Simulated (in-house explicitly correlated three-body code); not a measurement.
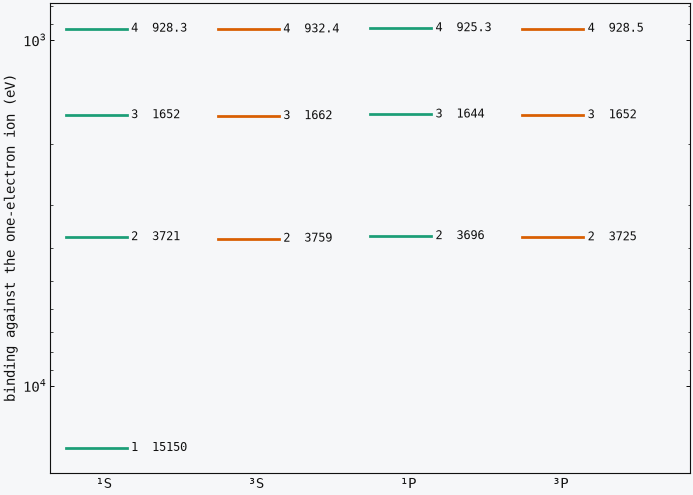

Two electrons around a point charge of unknown size. Computed variationally in 260 exponentially correlated functions with an in-house code, non-relativistic, converged to about 10⁻⁸ of the energy. The plot shows the bound S and P states that converged, by term and principal number n, on a logarithmic scale of binding.

### What is the nuclear charge?

Z = 34 (selenium). The outer electron of the excited states sees a charge of Z − 1, so they are bound by about 13.6 (Z − 1)²/n² eV. The ground state is bound by 15.15 keV. The n = 2 states drawn run, from the deepest, 2 ³S (3759 eV), 2 ³P (3725 eV), 2 ¹S (3721 eV), 2 ¹P (3696 eV). Exchange puts 2 ³S below 2 ¹S by 38.8 eV and 2 ³P below 2 ¹P by 29.3 eV. Quantum defects n − (Z − 1)/√(2 E(binding)): 2 ³S 0.015, 2 ³P 0.006, 2 ¹S 0.004, 2 ¹P −0.002.

The run behind this took 29 s of wall time on one thread of Intel Xeon Platinum 8488C (Sapphire Rapids). The host was shared, so the time is rough.
